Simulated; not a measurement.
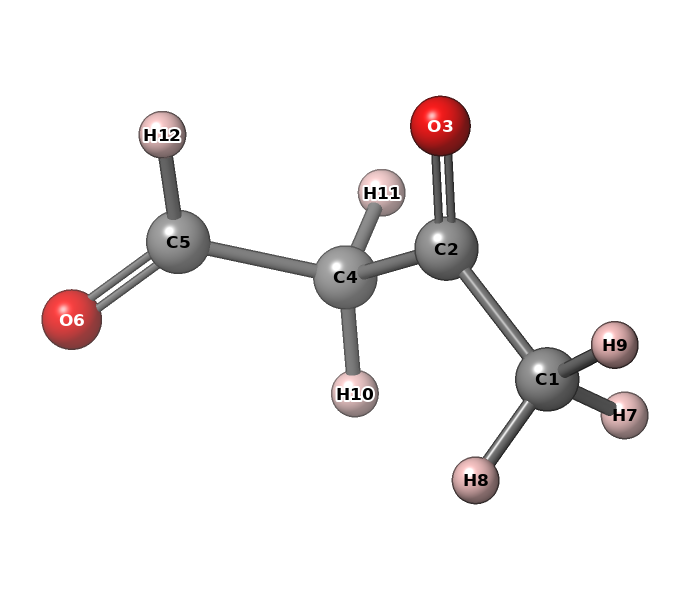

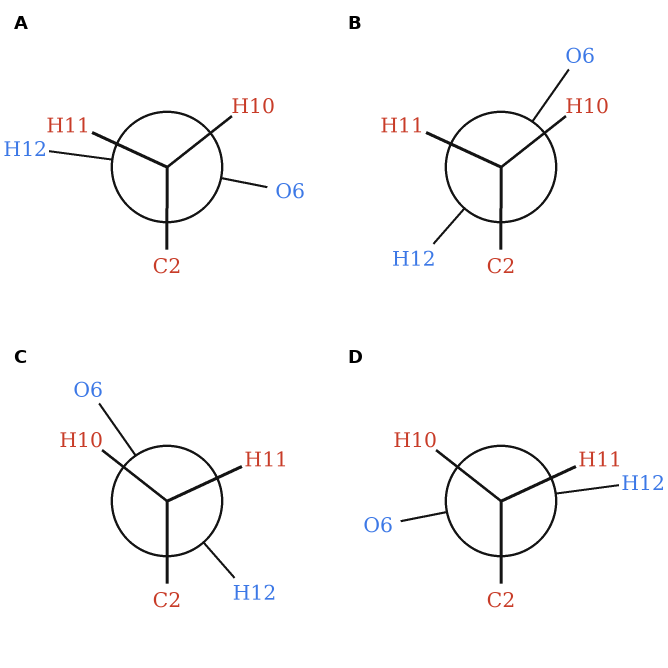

Depth is shown by fading: the farther an atom, the more it takes the colour of the background. Bonds that would overlap in a projection are set slightly apart. The computed structure is the end point of a PBE-D4/def2-SVP optimisation. No frequency run is at hand to confirm it as a minimum.

Question: Which Newman projection shows the view along C4–C5, with C4 in front?

Answer: B. The torsion angle C2–C4–C5–O6 is −139°, anticlinal.

Run time: a run of the calculation behind this (12 atoms in its input) needed 11 s on 4 threads of Intel Xeon 6975P-C. The host was shared, so the time is rough. The program was a development build.
